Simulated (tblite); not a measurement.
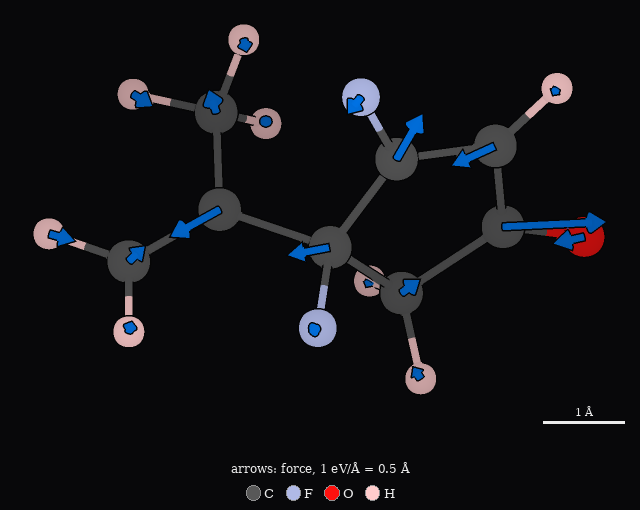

Starting geometry of C$_{8}$H$_{8}$F$_{2}$O with the computed forces as blue arrows. Style: ball-and-stick. Shown face on.

The calculation used tblite 0.8.0, GFN2-xTB geometry optimisation, gas phase. 

Is this structure relaxed? If not, where do the atoms go?

It isn't relaxed: the largest force vector, on a C atom, is 2.87 eV/Å. The final displacements have little in common with the starting forces (cosine between the two patterns 0.11). The atom that moves furthest after the best rigid fit is the O atom (0.51 Å). Largest moves by element: O 0.51 Å, H 0.43 Å, C 0.23 Å, F 0.16 Å. Among the contacts that change: C–C 1.344 → 1.322 Å, C–H 1.108 → 1.086 Å, C–H 1.098 → 1.076 Å, C–O 1.221 → 1.202 Å. Among the angles between lasting bonds that change: C–C–C 112.9° → 107.0°, O–C–C 121.8° → 127.2°, C–C–F 121.3° → 126.4°. After 71 geometry steps the energy has fallen by 24.6 kJ/mol.

Cost: the GFN2-xTB geometry optimisation behind this (19 atoms in its input) needed 0.78 s (wall time) on one thread of Intel Xeon Platinum 8375C, with a peak memory of 0.18 GiB. The host was shared, so the time is rough.
